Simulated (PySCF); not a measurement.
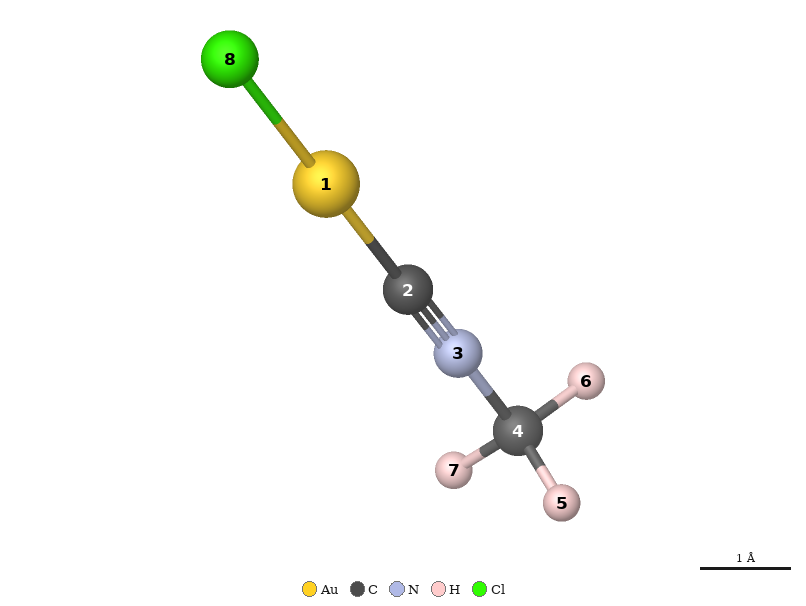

Orthographic view with a scale bar. Charge 0, singlet. The computed structure is the end point of a PBE0-D3(BJ)/def2-SVP optimisation. No frequency run is at hand to confirm it as a minimum.

Give an XYZ file in the frame of the picture: x to the right, y up, z towards the viewer, origin at the mean of the atomic positions.

```xyz
8
C2H3AuClN
Au  -1.30   1.68   1.72
C   -0.39   0.49   0.50
N    0.17  -0.22  -0.23
C    0.84  -1.08  -1.11
H    1.33  -1.89  -0.54
H    1.60  -0.53  -1.67
H    0.12  -1.52  -1.82
Cl  -2.38   3.07   3.15
```

Run time: the PBE0-D3(BJ)/def2-SVP geometry optimisation behind this (8 atoms in its input) needed 21 s of wall time on one thread (processor not recorded).
